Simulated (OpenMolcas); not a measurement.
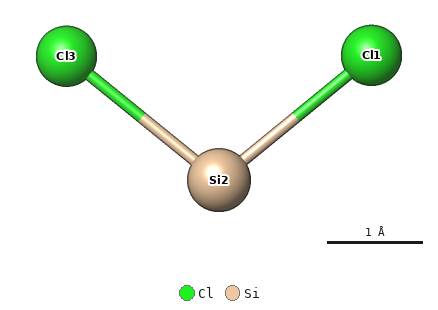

The structure as given in the input (ball-and-stick view, seen on its broad side; atoms are numbered from 1 in the order of the input). Bond lengths as drawn: Cl–Si 2.08 Å.

**SiCl$_{2}$: excited-state calculation (part 1 of 4)**

SiCl$_{2}$, computed with MC-PDFT (ftLSDA)/ANO-RCC-VDZP, DKH2 (OpenMolcas 26.06).

The geometry comes from this level: PBE0-D4/def2-TZVP.

## What the program printed
```
--- Start Module: gateway ---

                                              &GATEWAY

                       available to each process: 1.9 GB of memory, 1 thread

++    Symmetry information:
      ---------------------

                    Character Table for C1

                             E
                    a        1  x, y, xy, Rz, z, xz, Ry, yz, Rx, I
--

++    Basis set information:
      ----------------------

      Basis set label: CL.ANO-RCC...4S3P1D.

      Electronic valence basis set:
      ------------------
      Associated Effective Charge  17.000000 au
      Associated Actual Charge     17.000000 au
      Nuclear Model: Point charge

      Shell  nPrim  nBasis  Cartesian Spherical Contaminant
         s      17       4        X
         p      12       3        X
         d       5       1                 X

      Basis set label: SI.ANO-RCC...4S3P1D.

      Electronic valence basis set:
      ------------------
      Associated Effective Charge  14.000000 au
      Associated Actual Charge     14.000000 au
      Nuclear Model: Point charge

      Shell  nPrim  nBasis  Cartesian Spherical Contaminant
         s      17       4        X
         p      12       3        X
         d       5       1                 X

      Basis set label: CL.ANO-RCC...4S3P1D.

      Electronic valence basis set:
      ------------------
      Associated Effective Charge  17.000000 au
      Associated Actual Charge     17.000000 au
      Nuclear Model: Point charge

      Shell  nPrim  nBasis  Cartesian Spherical Contaminant
         s      17       4        X
         p      12       3        X
         d       5       1                 X
--

++    Molecular structure info:
      -------------------------

                    ************************************************
                    **** Cartesian Coordinates / bohr, angstrom ****
                    ************************************************

     Center  Label                x              y              z                     x              y              z
        1      CL1              0.555202       3.030743       0.638727              0.293800       1.603800       0.338000
        2      SI2             -1.455278      -0.019653      -0.797464             -0.770100      -0.010400      -0.422000
        3      CL3              0.900077      -3.011090       0.158737              0.476300      -1.593400       0.084000

                    ***************************************
                    *    InterNuclear Distances / bohr    *
                    ***************************************

               1 CL1           2 SI2           3 CL3
    1 CL1      0.000000
    2 SI2      3.925505        0.000000
    3 CL3      6.070673        3.925648        0.000000

                    *******************************************
                    *    InterNuclear Distances / angstrom    *
                    *******************************************

               1 CL1           2 SI2           3 CL3
    1 CL1      0.000000
    2 SI2      2.077288        0.000000
    3 CL3      3.212462        2.077363        0.000000
--

            Nuclear Potential Energy            168.86200630 au

--- Stop Module: gateway /rc=_RC_ALL_IS_WELL_ ---

--- Start Module: seward ---

                                              &SEWARD

                       available to each process: 1.9 GB of memory, 1 thread

               SEWARD will generate:
                  Multipole Moment integrals up to order  2
                  Kinetic Energy integrals
                  Nuclear Attraction integrals (point charge)
                  One-Electron Hamiltonian integrals
                  Velocity integrals
                  Relativistic Douglas-Kroll-Hess integrals:
                    - Parametrization         : EXP
                    - DKH order of Hamiltonian: 2
                    - DKH order of Properties : 0
                         - multipole moment operators
                         - electric potential operators
                         - contact operators
                  Orbital angular momentum around (  0.1039   0.0014   0.0569 )
                  Velocity quadrupole around (  0.1039   0.0014   0.0569 )
                  Atomic mean-field integrals
                  Two-Electron Repulsion integrals

                   Integrals are discarded if absolute value <: 1.00E-14
                   Integral cutoff threshold is set to       <: 1.00E-16

            Nuclear Potential Energy            168.86200630 au

      Basis set specifications :
      Symmetry species         a
      Basis functions           54

--- Stop Module: seward /rc=_RC_ALL_IS_WELL_ ---
--- Module seward spent 2 seconds ---

--- Start Module: rasscf ---

                                              &RASSCF

                       available to each process: 1.9 GB of memory, 1 thread

      Header of the ONEINT file:
      --------------------------

      OrdInt status: non-squared

      Cartesian coordinates in angstrom:
      -----------------------------------------------------
      No.  Label        X            Y            Z
      -----------------------------------------------------
       1   CL1        0.29380000   1.60380000   0.33800000
       2   SI2       -0.77010000  -0.01040000  -0.42200000
       3   CL3        0.47630000  -1.59340000   0.08400000
      -----------------------------------------------------
      Nuclear repulsion energy =  168.86200630

++    Wave function specifications:
      -----------------------------

      Number of closed shell electrons          44
      Number of electrons in active shells       4
      Max number of holes in RAS1 space          0
      Max nr of electrons in RAS3 space          0
      Number of inactive orbitals               22
      Number of active orbitals                  3
      Number of secondary orbitals              29
      Spin quantum number                      0.0
      State symmetry                             1
--

++    Orbital specifications:
      -----------------------

      Symmetry species                           1
                                                 a
      Frozen orbitals                            0
      Inactive orbitals                         22
      Active orbitals                            3
      RAS1 orbitals                              0
      RAS2 orbitals                              3
      RAS3 orbitals                              0
      Secondary orbitals                        29
      Deleted orbitals                           0
      Number of basis functions                 54
--

++    CI expansion specifications:
      ----------------------------

      Number of CSFs                             6
      Number of spin combinations                6
      Number of determinants                     9
      Number of root(s) required                 6
      Root chosen for geometry opt.              6
      CI roots used                              1     2     3     4     5     6
      weights                                0.167 0.167 0.167 0.167 0.167 0.167
      highest root included in the CI            6
      max. size of the explicit Hamiltonian      6
--

++    Optimization specifications:
      ----------------------------

      RASSCF algorithm: Conventional
      Maximum number of macro iterations       200
      Maximum number of SX iterations          100
      Threshold for RASSCF energy            1.000E-08
      Threshold for max MO rotation          1.000E-01
      Threshold for max BLB element          1.000E-04
      Level shift parameter                  5.000E-01
      Make Quasi-Newton update
--

      The MO-coefficients are taken from the file:
      step2.RasOrb
      Title: RASSCF average (pseudo-natural) orbitals

      Total molecular charge    0.00

      ************************************************************************************************************************
      *                                            Wave function control section                                             *
      ************************************************************************************************************************

                                         RASSCF iterations: Energy and convergence statistics
                                         ----------------------------------------------------

          iter iter root      energy       change     param      element    value   shift minimum  type update hh:mm:ss
 Nr of preliminary CI iterations:   1
      Total energies have been shifted. Add                -1000.00 au
        1   1    3    0  -211.02053316    0.00E+00  -1.65E-06   17  51 1 -3.70E-06   0.48   0.00    SX    NO    0:00:00
        2   1    3    0  -211.02053316   -8.32E-11  -1.13E-06   25  31 1  1.65E-06   0.48   0.00    SX    NO    0:00:00
        3   1    2    0  -211.02053316   -1.02E-11   7.58E-07   25  31 1  1.11E-06   0.48   0.00    SX    NO    0:00:00
        4   1    2    0  -211.02053316   -7.28E-12  -5.11E-07   25  31 1  7.41E-07   0.48   0.00    SX    NO    0:00:00
      Convergence after  4 iterations
        5   1    2    0  -211.02053316   -1.82E-12  -5.11E-07   25  31 1  5.03E-07   0.48   0.00    SX    NO    0:00:00

      ************************************************************************************************************************
                                                      Wave function printout:
                       occupation of active orbitals, and spin coupling of open shells (u,d: Spin up or down)
      ************************************************************************************************************************

      Note: transformation to natural orbitals
      has been made, which may change the order of the CSFs.

      printout of CI-coefficients larger than  0.05 for root  1
      energy=   -1211.434633
      conf/sym  111     Coeff  Weight
             1  220   0.83978 0.70523
             2  2ud   0.41620 0.17322
             4  u2d   0.33025 0.10907
             5  ud2   0.10135 0.01027

      printout of CI-coefficients larger than  0.05 for root  2
      energy=   -1211.219309
      conf/sym  111     Coeff  Weight
             1  220  -0.05822 0.00339
             2  2ud   0.53620 0.28751
             3  202   0.46486 0.21610
             4  u2d  -0.57159 0.32671
             6  022  -0.40672 0.16542

      printout of CI-coefficients larger than  0.05 for root  3
      energy=   -1211.170127
      conf/sym  111     Coeff  Weight
             1  220  -0.44604 0.19895
             2  2ud   0.39772 0.15818
             3  202   0.42963 0.18458
             4  u2d   0.47497 0.22560
             5  ud2   0.28228 0.07968
             6  022   0.39116 0.15301

      printout of CI-coefficients larger than  0.05 for root  4
      energy=   -1210.988766
      conf/sym  111     Coeff  Weight
             1  220   0.07961 0.00634
             2  2ud  -0.17450 0.03045
             3  202  -0.06797 0.00462
             4  u2d  -0.26191 0.06860
             5  ud2   0.94319 0.88961

      printout of CI-coefficients larger than  0.05 for root  5
      energy=   -1210.656012
      conf/sym  111     Coeff  Weight
             2  2ud   0.46475 0.21599
             3  202  -0.52994 0.28083
             4  u2d  -0.40153 0.16123
             6  022   0.58112 0.33770

      printout of CI-coefficients larger than  0.05 for root  6
      energy=   -1210.654352
      conf/sym  111     Coeff  Weight
             1  220   0.29007 0.08414
             2  2ud  -0.36695 0.13465
             3  202   0.55834 0.31174
             4  u2d  -0.32984 0.10880
             5  ud2  -0.13145 0.01728
             6  022   0.58599 0.34339

      Natural orbitals and occupation numbers for root  1
      sym 1:   1.995789   1.993731   0.010480

      Natural orbitals and occupation numbers for root  2
      sym 1:   2.000000   1.000157   0.999843

      Natural orbitals and occupation numbers for root  3
      sym 1:   0.823398   1.909260   1.267342

      Natural orbitals and occupation numbers for root  4
      sym 1:   0.982343   1.017695   1.999962

      Natural orbitals and occupation numbers for root  5
      sym 1:   0.990341   1.009659   2.000000

      Natural orbitals and occupation numbers for root  6
      sym 1:   1.113020   0.888021   1.998960

      ************************************************************************************************************************
      *                                                    Final results                                                     *
      ************************************************************************************************************************

++    Final optimization conditions:
      ------------------------------

      Average CI energy                           -1211.02053316
      RASSCF energy for state  6                  -1210.65435174
      Super-CI energy                                -0.00000000
      RASSCF energy change                           -0.00000000
      Max change in MO coefficients              -2.868E-07
      Max non-diagonal density matrix element    -5.106E-07
      Maximum BLB matrix element                  5.034E-07
      (orbital pair  25,  31 in symmetry   1)
      Norm of electronic gradient            1.878E-01
--

      Final state energy(ies):
      ------------------------

::    RASSCF root number  1 Total energy:  -1211.43463337
::    RASSCF root number  2 Total energy:  -1211.21930852
::    RASSCF root number  3 Total energy:  -1211.17012716
::    RASSCF root number  4 Total energy:  -1210.98876616
::    RASSCF root number  5 Total energy:  -1210.65601200
::    RASSCF root number  6 Total energy:  -1210.65435174

++    Molecular orbitals:
      -------------------

      Pseudonatural active orbitals and approximate occupation numbers

      MOLECULAR ORBITALS FOR SYMMETRY SPECIES 1: a

      INDEX  ENERGY  OCCUPATION COEFFICIENTS ...
          1 -105.3006    2.0000
                 1 CL1    1s     ( 1.0000)
          2 -105.3006    2.0000
                37 CL3    1s     ( 1.0000)
          3  -68.9551    2.0000
                19 SI2    1s     ( 1.0000)
          4  -10.7207    2.0000
                 2 CL1    2s     (-0.9790)  38 CL3    2s     ( 0.2018)
          5  -10.7207    2.0000
                 2 CL1    2s     ( 0.2018)  38 CL3    2s     ( 0.9789)
          6   -8.1214    2.0000
                 5 CL1    2px    (-0.4772)  11 CL1    2pz    ( 0.8732)
          7   -8.1214    2.0000
                41 CL3    2px    (-0.4772)  47 CL3    2pz    ( 0.8732)
          8   -8.1207    2.0000
                 5 CL1    2px    ( 0.4962)   8 CL1    2py    ( 0.7897)  11 CL1    2pz    ( 0.3585)
          9   -8.1207    2.0000
                41 CL3    2px    ( 0.5855)  44 CL3    2py    (-0.7751)  47 CL3    2pz    ( 0.2342)
         10   -8.1186    2.0000
                 5 CL1    2px    ( 0.7249)   8 CL1    2py    (-0.6050)  11 CL1    2pz    ( 0.3292)
         11   -8.1186    2.0000
                41 CL3    2px    ( 0.6548)  44 CL3    2py    ( 0.6237)  47 CL3    2pz    ( 0.4269)
         12   -6.1648    2.0000
                20 SI2    2s     ( 1.0000)
         13   -4.2404    2.0000
                26 SI2    2py    ( 0.9954)
         14   -4.2386    2.0000
                23 SI2    2px    ( 0.8769)  29 SI2    2pz    ( 0.4805)
         15   -4.2348    2.0000
                23 SI2    2px    (-0.4773)  29 SI2    2pz    ( 0.8734)
         16   -1.1806    2.0000
                 3 CL1    3s     ( 0.6623)  21 SI2    3s     ( 0.1050)  39 CL3    3s     ( 0.6619)
         17   -1.1555    2.0000
                 3 CL1    3s     (-0.6818)  39 CL3    3s     ( 0.6823)
         18   -0.7054    2.0000
                 3 CL1    3s     ( 0.2468)   6 CL1    3px    ( 0.2098)   9 CL1    3py    ( 0.4013)  12 CL1    3pz    ( 0.1590)
                21 SI2    3s     (-0.4566)  39 CL3    3s     ( 0.2467)  42 CL3    3px    ( 0.2551)  45 CL3    3py    (-0.3950)

         19   -0.6025    2.0000
                 3 CL1    3s     (-0.1354)   6 CL1    3px    (-0.4233)   9 CL1    3py    (-0.3648)  12 CL1    3pz    (-0.2717)
                27 SI2    3py    ( 0.2195)  39 CL3    3s     ( 0.1354)  42 CL3    3px    ( 0.4642)  45 CL3    3py    (-0.3530)
                48 CL3    3pz    ( 0.2146)
         20   -0.5721    2.0000
                 6 CL1    3px    ( 0.4760)   9 CL1    3py    (-0.3861)  12 CL1    3pz    ( 0.2174)  21 SI2    3s     (-0.1245)
                42 CL3    3px    ( 0.4313)  45 CL3    3py    ( 0.3982)  48 CL3    3pz    ( 0.2798)
         21   -0.5246    2.0000
                 6 CL1    3px    (-0.4128)   9 CL1    3py    ( 0.5824)  12 CL1    3pz    (-0.1612)  42 CL3    3px    ( 0.3459)
                45 CL3    3py    ( 0.5927)  48 CL3    3pz    ( 0.2546)
         22   -0.3544    2.0000
                 3 CL1    3s     (-0.1438)   6 CL1    3px    ( 0.3231)   9 CL1    3py    ( 0.2344)  12 CL1    3pz    ( 0.2025)
                21 SI2    3s     ( 0.9730)  22 SI2    4s     ( 0.1207)  24 SI2    3px    (-0.3066)  30 SI2    3pz    (-0.1680)
                39 CL3    3s     (-0.1438)  42 CL3    3px    ( 0.3494)  45 CL3    3py    (-0.2253)  48 CL3    3pz    ( 0.1660)

         23   -0.3879    1.3333
                12 CL1    3pz    (-0.1752)  24 SI2    3px    (-0.2107)  30 SI2    3pz    ( 0.3855)  42 CL3    3px    (-0.3747)
                48 CL3    3pz    ( 0.6856)
         24   -0.3744    1.3333
                 6 CL1    3px    ( 0.3540)  12 CL1    3pz    (-0.6477)  24 SI2    3px    ( 0.2359)  30 SI2    3pz    (-0.4316)
                42 CL3    3px    (-0.1254)  48 CL3    3pz    ( 0.2295)
         25   -0.1934    1.3333
                 6 CL1    3px    ( 0.3241)  12 CL1    3pz    (-0.5930)  24 SI2    3px    (-0.3965)  30 SI2    3pz    ( 0.7255)
                31 SI2    4pz    ( 0.1234)  42 CL3    3px    ( 0.2888)  48 CL3    3pz    (-0.5285)
         26    0.1327    0.0000
                 2 CL1    2s     (-0.1396)   3 CL1    3s     (-0.5902)   4 CL1    4s     (-0.1542)   6 CL1    3px    ( 0.3760)
                 7 CL1    4px    ( 0.1530)   9 CL1    3py    ( 0.2004)  10 CL1    4py    ( 0.1571)  12 CL1    3pz    ( 0.2277)
                13 CL1    4pz    ( 0.1010)  27 SI2    3py    ( 1.3789)  28 SI2    4py    ( 0.4909)  30 SI2    3pz    ( 0.1085)
                38 CL3    2s     ( 0.1401)  39 CL3    3s     ( 0.5922)  40 CL3    4s     ( 0.1548)  42 CL3    3px    (-0.3989)
                43 CL3    4px    (-0.1711)  45 CL3    3py    ( 0.1918)  46 CL3    4py    ( 0.1535)  48 CL3    3pz    (-0.1968)
```

Timing: the OpenMolcas run behind this (3 atoms in its input) took 6.6 s of wall time on one thread of Arm Neoverse V2. Launch command: `pymolcas step6.inp > step6.log`. The host was shared with other jobs.
